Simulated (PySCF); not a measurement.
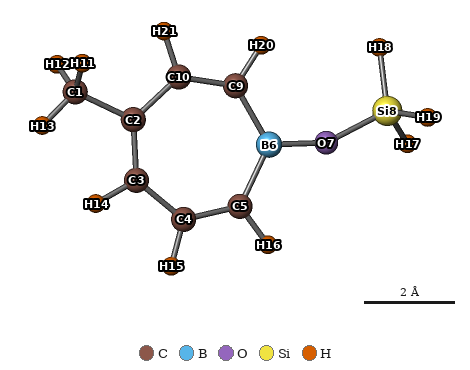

Fig. 1: The input geometry (ball-and-stick view, seen at a tilt; atoms are numbered from 1 in the order of the input).

**C$_{7}$H$_{11}$BOSi: NMR shielding calculation**

- system: C$_{7}$H$_{11}$BOSi
- method: GIAO PBE0/pcSseg-1 NMR shielding, non-relativistic, gas phase (PySCF 2.14.0)

The geometry comes from this level: GFN2-xTB. Figures and captions count atoms from 1; the log counts them from 0 in places.

**Input**
```
{"job": {"kind": "nmr", "xc": "PBE0", "basis": "pcSseg-1"}, "charge": 0, "multiplicity": 1}
C     -3.413629    -0.104531     0.039278
C     -1.929599    -0.165178    -0.211921
C     -1.502682    -0.686640    -1.397547
C     -0.200478    -0.880760    -1.930571
C      1.005618    -0.592799    -1.383487
B      1.306498     0.038388    -0.012949
O      2.598177     0.230093     0.320102
Si     3.802925     0.705964     1.257527
C      0.201299     0.455298     0.978294
C     -1.142574     0.353514     0.861777
H     -3.662161    -0.637181     0.956671
H     -3.730536     0.931045     0.162375
H     -3.979808    -0.542332    -0.778446
H     -2.292839    -1.016687    -2.064828
H     -0.208874    -1.328101    -2.921241
H      1.865512    -0.842029    -1.998138
H      4.728856     1.394013     0.356548
H      3.370174     1.614944     2.327511
H      4.370014    -0.513863     1.835472
H      0.550343     0.892400     1.910075
H     -1.745155     0.711383     1.693025
```

The first line tells a small driver script what to run in PySCF; the rest is the geometry in Å.

Launched with:
```bash
OMP_NUM_THREADS=1 python <driver script> task.json out
```

**Output**
```
coarse grid: 18224 points
cycle   1  E = -662.1670692703  dE =  1.473e+00  |g| = 7.797e-01  |ddm| = 4.395e+00
cycle   2  E = -661.9651659833  dE =  2.019e-01  |g| = 1.262e+00  |ddm| = 1.799e+00
cycle   3  E = -662.2853377577  dE = -3.202e-01  |g| = 1.768e-01  |ddm| = 1.293e+00
cycle   4  E = -662.2926571572  dE = -7.319e-03  |g| = 5.862e-02  |ddm| = 2.372e-01
cycle   5  E = -662.2933663324  dE = -7.092e-04  |g| = 3.367e-02  |ddm| = 8.985e-02
cycle   6  E = -662.2936654564  dE = -2.991e-04  |g| = 2.480e-03  |ddm| = 3.150e-02
cycle   7  E = -662.2936668158  dE = -1.359e-06  |g| = 9.720e-04  |ddm| = 3.272e-03
final grid: 171896 points
cycle   8  E = -662.3607362163  dE = -3.910e-05  |g| = 1.033e-02  |ddm| = 4.481e-02
cycle   9  E = -662.3607138983  dE =  2.232e-05  |g| = 1.484e-02  |ddm| = 2.160e-02
cycle  10  E = -662.3607599423  dE = -4.604e-05  |g| = 2.050e-03  |ddm| = 1.325e-02
cycle  11  E = -662.3607608939  dE = -9.516e-07  |g| = 3.420e-04  |ddm| = 2.107e-03
cycle  12  E = -662.3607609139  dE = -2.006e-08  |g| = 2.013e-04  |ddm| = 4.834e-04
cycle  13  E = -662.3607609249  dE = -1.102e-08  |g| = 3.313e-05  |ddm| = 2.338e-04
cycle  14  E = -662.3607609252  dE = -2.776e-10  |g| = 1.282e-05  |ddm| = 5.336e-05
```

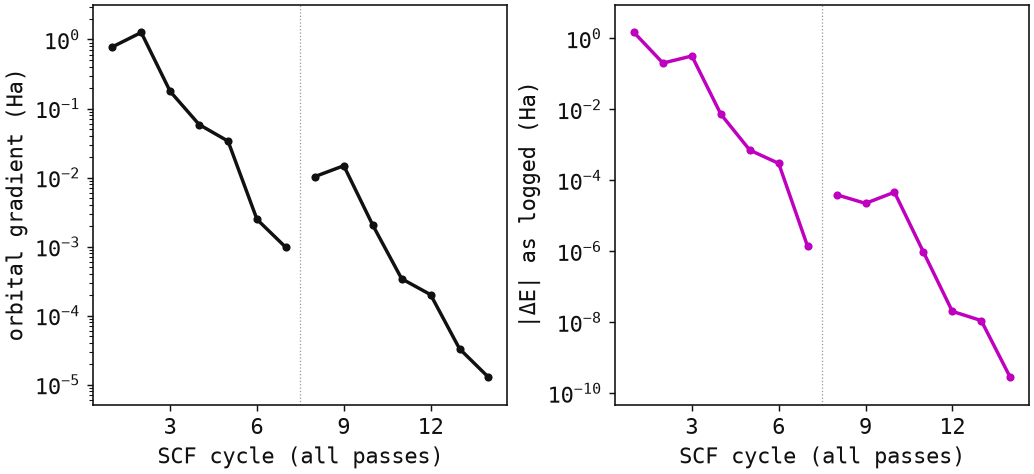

Fig. 2: Convergence of the self-consistent field: orbital gradient and size of the energy change against the SCF cycle. The dotted line marks the change from a coarse to the final integration grid. The first 7 cycles use a coarse grid, the final grid takes over at cycle 8, and the field converges after 14 cycles in all.

```
converged SCF energy = -662.3607609252

GIAO shielding tensors (ppm)
atom      isotropic    diamagn.    paramagn.     s11        s22        s33       span
  0 C      154.603     245.701     -91.098    125.447    152.456    185.905     60.458
  1 C       37.053     260.722    -223.669    -66.824     18.690    159.295    226.118
  2 C       47.586     255.078    -207.492    -55.713     58.135    140.335    196.048
  3 C       33.198     255.165    -221.967    -94.218     32.472    161.340    255.558
  4 C       32.556     260.673    -228.117    -91.795     27.953    161.510    253.305
  5 B       66.717     196.113    -129.397     34.607     64.537    101.007     66.400
  6 O      226.367     394.789    -168.423    105.377    206.403    367.320    261.943
  7 Si     400.616     879.975    -479.359    362.587    369.523    469.738    107.151
  8 C       35.867     261.865    -225.998    -89.979     29.492    168.089    258.068
  9 C       31.094     255.084    -223.990    -89.402     32.263    150.420    239.822
 10 H       28.979      27.789       1.190     24.912     27.915     34.111      9.199
 11 H       28.911      27.704       1.207     25.034     27.623     34.076      9.042
 12 H       29.712      29.283       0.429     25.192     29.248     34.696      9.504
 13 H       24.483      32.451      -7.967     20.351     23.440     29.659      9.308
 14 H       23.794      30.021      -6.228     20.225     23.030     28.126      7.901
 15 H       24.274      31.796      -7.522     20.771     22.388     29.664      8.893
 16 H       26.431      28.215      -1.784     22.875     25.073     31.344      8.469
 17 H       26.167      29.414      -3.246     22.538     25.495     30.470      7.933
 18 H       26.456      28.570      -2.114     23.424     24.680     31.265      7.841
 19 H       24.211      34.139      -9.927     20.512     21.749     30.372      9.860
 20 H       23.778      33.392      -9.614     19.730     21.449     30.155     10.425
```

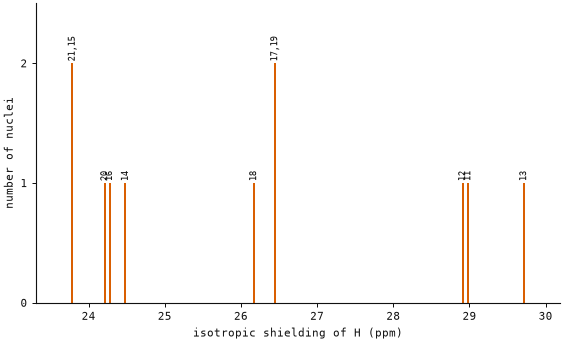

Fig. 3: Isotropic shieldings of the hydrogen nuclei in this fixed geometry, labelled by atom number; shielding grows to the right, so chemical shift grows to the left. The least shielded is H21 (23.8 ppm), the most shielded H13 (29.7 ppm).

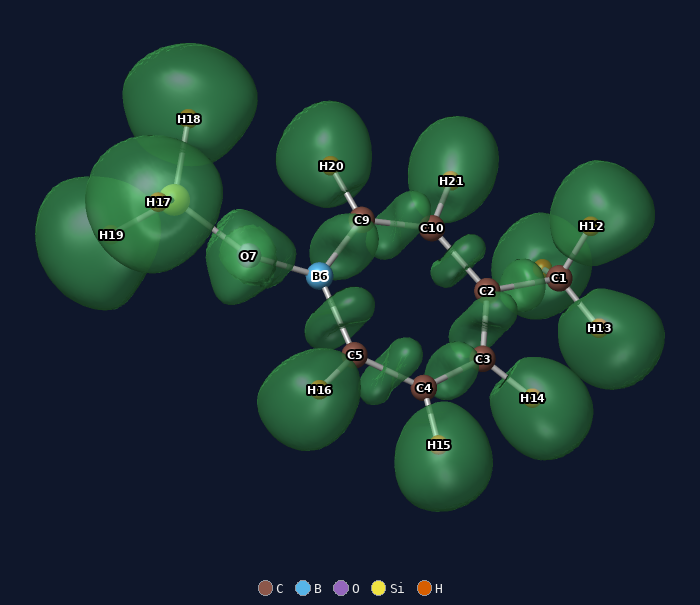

Fig. 4: Isosurface of the electron localisation function at 0.8 (green), seen at an oblique angle. Core shells and regions of very low density are left out. Values along some short contacts: B–O (1.35 Å): the ELF peaks at about 0.90 between the atoms, which marks a polar covalent bond. C–C (1.35 Å): the ELF peaks at about 0.95 between the atoms; a double or triple bond.

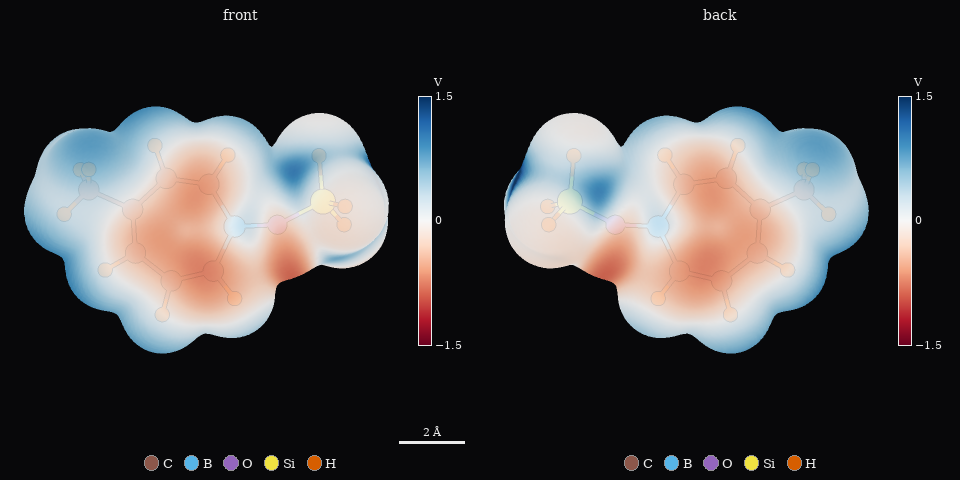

Fig. 5: The electrostatic potential painted on the density surface at 0.002 e/bohr³, seen face on and from behind; red is negative and blue positive. Its dipole moment is 1.69 D.

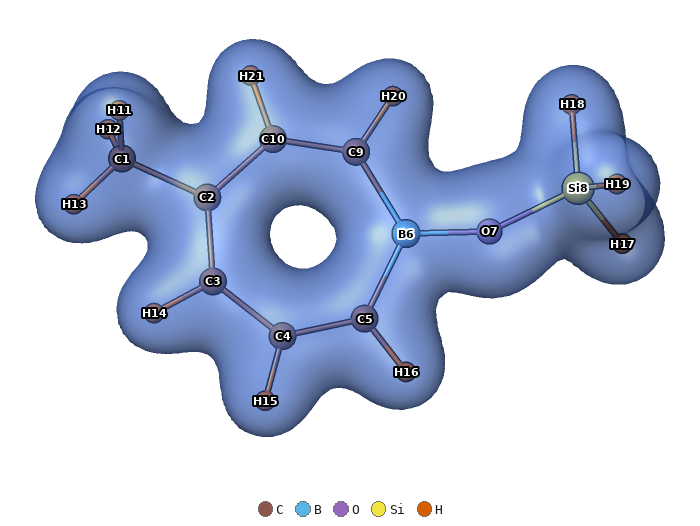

Fig. 6: Isosurface of the total electron density at 0.2 e/Å³ (blue), seen face on. At this value the surface is in one piece. On the grid the lowest density along these lines, outside the cores, is 1.5 e/Å³ (B–O, 1.35 Å), 2.2 e/Å³ (C–C, 1.35 Å), 1.3 e/Å³ (C–B, 1.54 Å) and 1 e/Å³ (Si–O, 1.60 Å).

**Summary**

```json
{"quantity": "outcome", "value": "converged"}
{"quantity": "total energy", "value": "−662.360761 hartree"}
{"quantity": "HOMO", "value": "−6.57 eV"}
{"quantity": "LUMO", "value": "−1.68 eV"}
{"quantity": "dipole moment", "value": "1.69 D"}
{"quantity": "isotropic shielding, C", "value": "31.1 to 154.6 ppm"}
{"quantity": "isotropic shielding, B", "value": "66.7 ppm"}
{"quantity": "isotropic shielding, O", "value": "226.4 ppm"}
{"quantity": "isotropic shielding, Si", "value": "400.6 ppm"}
{"quantity": "isotropic shielding, H", "value": "23.8 to 29.7 ppm"}
{"quantity": "hardware", "value": "1 CPU thread, shared host"}
{"quantity": "wall time", "value": "72 s"}
{"quantity": "peak memory", "value": "1.1 GiB"}
```

Hardware used: one thread of Arm Neoverse V1. The machine was shared with other jobs.
